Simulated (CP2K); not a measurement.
**Cl3Sn (SMILES [Cl][Sn]([Cl])[Cl]) at IPEA1-xTB**

Aim: the vertical electron affinity of Cl3Sn at IPEA1-xTB, from 2 runs. 

Program for the calculation: CP2K 2026.2.

## (1) Starting point

Cl3Sn has 4 atoms, charge 0, and is taken as a doublet. SMILES: `[Cl][Sn]([Cl])[Cl]`. The shape is that of a PBE0-D4/def2-TZVP optimisation.

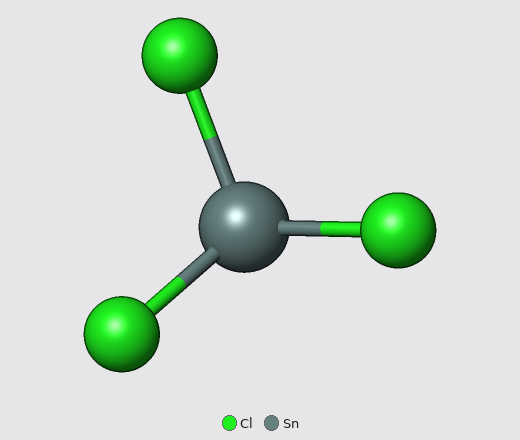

The structure, seen from a chosen angle (chlorine green, tin teal).

## (2) Energy and forces at IPEA1-xTB

File gas.inp:

```
&GLOBAL
  PROJECT gas
  RUN_TYPE ENERGY_FORCE
  PRINT_LEVEL MEDIUM
&END GLOBAL
&FORCE_EVAL
  METHOD QUICKSTEP
  &DFT
    MULTIPLICITY 2
    SPIN_POLARIZED T
    &QS
      METHOD XTB
      EPS_DEFAULT 1.0E-10
      &XTB
        GFN_TYPE TBLITE
        &TBLITE
          METHOD IPEA1
        &END TBLITE
        CHECK_ATOMIC_CHARGES F
      &END XTB
    &END QS
    &POISSON
      PERIODIC NONE
      POISSON_SOLVER ANALYTIC
    &END POISSON
    &SCF
      SCF_GUESS ATOMIC
      EPS_SCF 1.0E-07
      MAX_SCF 150
      ADDED_MOS 8
      &DIAGONALIZATION
        ALGORITHM STANDARD
      &END DIAGONALIZATION
      &MIXING
        METHOD DIRECT_P_MIXING
        ALPHA 0.4
      &END MIXING
    &END SCF
    &PRINT
      &MOMENTS
        PERIODIC F
        REFERENCE COM
        MAX_MOMENT 1
      &END MOMENTS
      &MO ON
        ENERGIES T
        OCCUPATION_NUMBERS T
        NDIGITS 6
        &EACH
          QS_SCF 0
        &END EACH
        ADD_LAST NUMERIC
      &END MO
      &HIRSHFELD OFF
      &END HIRSHFELD
    &END PRINT
  &END DFT
  &SUBSYS
    &CELL
      ABC 13.3 15.6 15.4
      PERIODIC NONE
    &END CELL
    &COORD
      Cl     0.676200     0.523900     2.003400
      Sn    -0.589300    -0.121200     0.155700
      Cl     0.394200    -2.034200    -0.741100
      Cl    -0.425500     1.571000    -1.438200
    &END COORD
    &TOPOLOGY
      &CENTER_COORDINATES
      &END CENTER_COORDINATES
    &END TOPOLOGY
  &END SUBSYS
  &PRINT
    &FORCES ON
    &END FORCES
  &END PRINT
&END FORCE_EVAL
```

Launch:

```sh
OMP_NUM_THREADS=1 cp2k.psmp -i gas.inp > gas.out 2>&1
```

Output, shortened:

```text
CP2K| version string:                                       CP2K version 2026.2
[...]
 GLOBAL| Method name                                                        CP2K
[...]
 GLOBAL| Run type                                                   ENERGY_FORCE
[...]
  *** SCF run converged in    12 steps ***
[...]
```

It took 0.49 s on 1 thread of Arm Neoverse N1, shared host; peak memory 0.14 GiB.

## (3) The singlet anion at the same level

File gas.inp:

```
&GLOBAL
   PROJECT gas
   RUN_TYPE ENERGY_FORCE
   PRINT_LEVEL MEDIUM
&END GLOBAL

&FORCE_EVAL
   METHOD Quickstep
   &DFT
      CHARGE -1
      MULTIPLICITY 1
      &QS
         METHOD XTB
         EPS_DEFAULT 1.0E-10
         &XTB
            GFN_TYPE TBLITE
            &TBLITE
               METHOD IPEA1
            &END TBLITE
            CHECK_ATOMIC_CHARGES F
         &END XTB
      &END QS
      &POISSON
         PERIODIC NONE
         POISSON_SOLVER ANALYTIC
      &END POISSON
      &SCF
         SCF_GUESS ATOMIC
         EPS_SCF 1.0E-07
         MAX_SCF 150
         ADDED_MOS 8
         &DIAGONALIZATION
            ALGORITHM STANDARD
         &END DIAGONALIZATION
         &MIXING
            METHOD DIRECT_P_MIXING
            ALPHA 0.4
         &END MIXING
         &SMEAR ON
            METHOD FERMI_DIRAC
            ELECTRONIC_TEMPERATURE [K] 300
         &END SMEAR
      &END SCF
      &PRINT
         &MOMENTS
            PERIODIC F
            REFERENCE COM
            MAX_MOMENT 1
         &END MOMENTS
         &MO ON
            ENERGIES T
            OCCUPATION_NUMBERS T
            NDIGITS 6
            &EACH
               QS_SCF 0
            &END EACH
            ADD_LAST NUMERIC
         &END MO
         &HIRSHFELD OFF
         &END HIRSHFELD
      &END PRINT
   &END DFT
   &SUBSYS
      &CELL
         ABC [angstrom] 13.3 15.6 15.4
         PERIODIC NONE
      &END CELL
      &COORD
         Cl     0.676200     0.523900     2.003400
         Sn    -0.589300    -0.121200     0.155700
         Cl     0.394200    -2.034200    -0.741100
         Cl    -0.425500     1.571000    -1.438200
      &END COORD
      &TOPOLOGY
         &CENTER_COORDINATES
         &END CENTER_COORDINATES
      &END TOPOLOGY
   &END SUBSYS
   &PRINT
      &FORCES ON
      &END FORCES
   &END PRINT
&END FORCE_EVAL
```

Launch:

```sh
OMP_NUM_THREADS=1 cp2k.psmp -i gas.inp > gas.out 2>&1
```

Output, shortened:

```text
CP2K| version string:                                       CP2K version 2026.2
[...]
 GLOBAL| Method name                                                        CP2K
[...]
 GLOBAL| Run type                                                   ENERGY_FORCE
[...]
  *** SCF run converged in     8 steps ***
[...]
```

Wall time 0.46 s (1 thread of Arm Neoverse N1, shared host); peak memory 0.14 GiB.

## (4) Results

Level: IPEA1-xTB.

| quantity | value |
| --- | --- |
| doublet Cl3Sn: total energy | -15.65501 Eh |
| doublet Cl3Sn: dipole moment (from atomic charges alone) | 0.87 D |
| doublet Cl3Sn: HOMO energy (highest over α and β) | -11.37 eV |
| doublet Cl3Sn: LUMO energy (lowest over α and β) | -11.18 eV |
| doublet Cl3Sn: largest force on an atom | 1.571 eV/Å |
| singlet anion: total energy | -15.99094 Eh |
| singlet anion: HOMO energy | -7.26 eV |
| singlet anion: LUMO energy | -0.72 eV |
| singlet anion: HOMO–LUMO gap | 6.54 eV |
| singlet anion: largest force on an atom | 5.196 eV/Å |
| vertical electron affinity (to the singlet anion) | 9.141 eV |

What this shows: At fixed nuclei the extra electron is bound by 9.14 eV (211 kcal/mol). The largest force (doublet Cl3Sn) is 1.57 eV/Å: the shape isn't a stationary point for this species at this level. No empirical shift is applied, and without it xTB methods put this difference several eV too high. Mulliken charges (doublet Cl3Sn) run from -0.07 on Cl1 to +0.22 on Sn2.
